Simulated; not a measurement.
C2H10B2S

Input

```
crystal:
  periodic: [false, false, false]
  atoms:
    - {symbol: C, position_ang: [-0.313304, -0.025548, 1.237426]}
    - {symbol: C, position_ang: [-1.968096, 1.970561, -1.352061]}
    - {symbol: B, position_ang: [0.367476, 0.246680, -0.169953]}
    - {symbol: B, position_ang: [-0.532827, 1.332689, -1.578786]}
    - {symbol: S, position_ang: [0.905402, 2.080797, -0.510539]}
    - {symbol: H, position_ang: [0.431934, 0.047812, 2.045401]}
    - {symbol: H, position_ang: [-1.133497, 0.671499, 1.473123]}
    - {symbol: H, position_ang: [-0.726014, -1.046420, 1.276763]}
    - {symbol: H, position_ang: [1.248046, -0.470592, -0.586154]}
    - {symbol: H, position_ang: [0.132923, 2.666726, 0.434769]}
    - {symbol: H, position_ang: [-0.098625, 1.153899, -2.693511]}
    - {symbol: H, position_ang: [-0.561244, 0.082502, -1.113677]}
    - {symbol: H, position_ang: [-2.261296, 2.031851, -0.291674]}
    - {symbol: H, position_ang: [-2.006363, 2.989062, -1.770125]}
    - {symbol: H, position_ang: [-2.739818, 1.382789, -1.874578]}
basis:
  gaussian: {orbitals: def2-SVPD}
hamiltonian: {xc: {name: PBE0}}
output: {forces: true, orbitals: {seedname: orbitals}}
```

Run with:

```sh
dft run input.yaml --threads 2 --pin off --max-ram 4350MiB --events-out events.jsonl --progress --plain --runs-dir runs
```

Geometry: PBE0-D3(BJ)/def2-SVP.

All numbers below come from an electronic-structure code, isolated molecule in a Gaussian basis; Kohn-Sham density functional theory, functional PBE0.

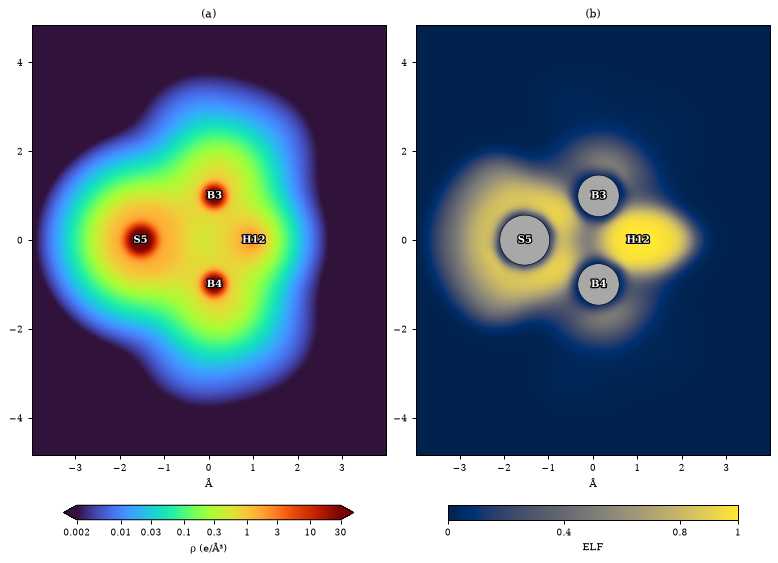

Figure 1. (a) total electron density; (b) ELF on the plane of atoms B3, H12 and B4. Grey discs cover the atomic cores in the ELF map.

Interpret the plot.

- Atoms in the plane: B, S and H.
- B–S (1.94 Å): ρ at the midpoint is about 0.93 e/Å³, with its minimum of 0.7 e/Å³ about 0.6 Å from B; the ELF peaks at about 0.90 between the atoms: a shared electron pair.
- The ELF also peaks beside S5, away from the bonds: lone-pair regions.

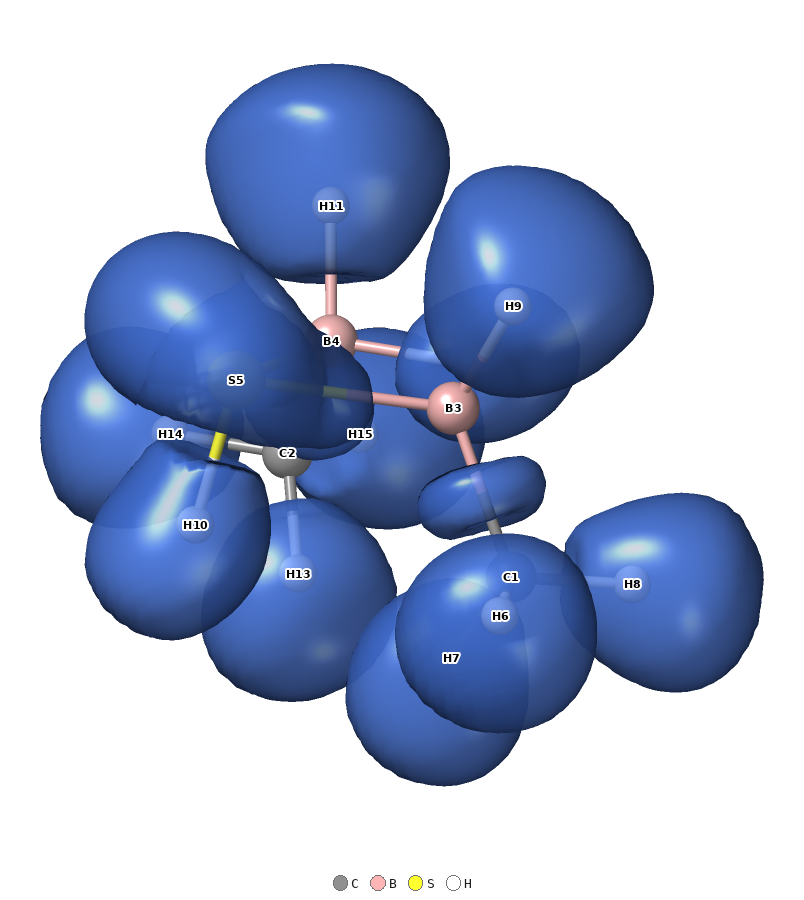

Figure 2. Isosurface of the ELF at 0.8 (blue), seen at an oblique angle. Only the valence region is drawn (cores and ρ < 0.01 e/Å³ removed).

Describe the localisation domains.

The ELF exceeds this value in two regions between bonded B–C atoms (shared pairs), ten regions around hydrogen nuclei and one region on S in which the atom's valence shell and bonds are merged. Profiles from the grid: C–B (1.59 Å): the ELF peaks at about 1 between the atoms, as expected for a covalent bond.

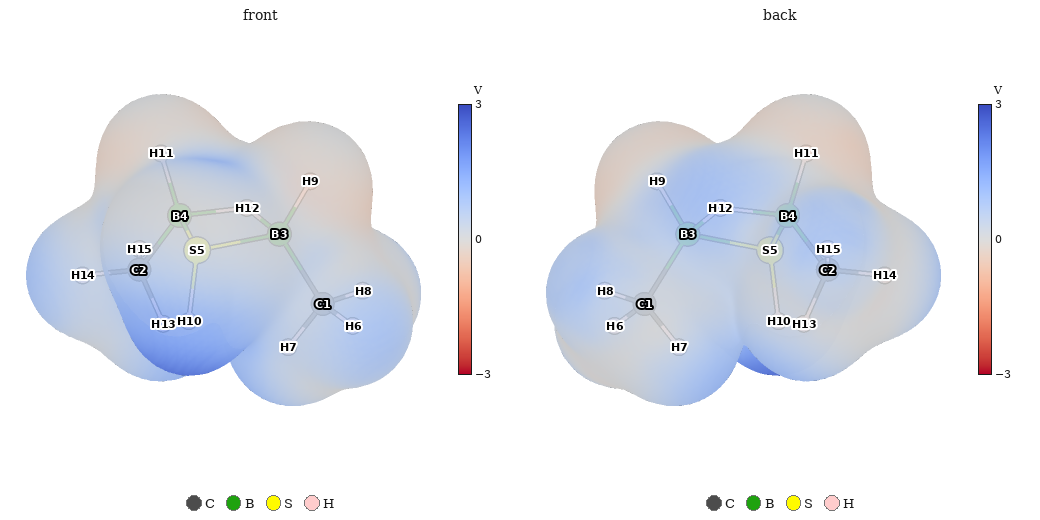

Figure 3. The molecular electrostatic potential painted on the density surface at 0.004 e/bohr³, seen from the front and from behind; red is negative and blue positive.

Where is the surface potential most negative and most positive?

The most negative region (about −0.3 V) lies over H9 and H11, the most positive (about +2.3 V) over H10.

How polar is the molecule by this calculation?

Its dipole moment is 1.45 D.

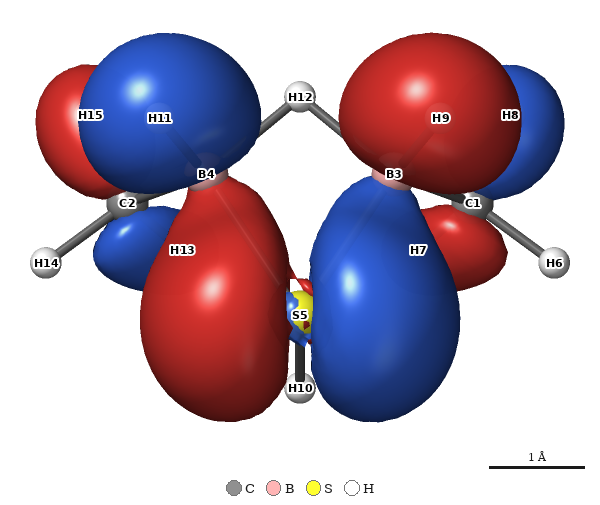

Figure 4. The HOMO at ±0.1 Å⁻³ᐟ² (blue and red are the two phases), seen from one side.

Describe this orbital and give its energy.

By Hirshfeld shares it lies mainly on S5 (about 40 %), B4 (about 10 %), B3 (about 10 %), H9 (about 10 %) and H11 (about 10 %). Its energy is −8.57 eV.

The run behind this (15 atoms in its input) took 9.6 s (wall time) on 2 threads of AMD EPYC 7R43 (Zen 3). The host was shared with other jobs. The program was a development build.
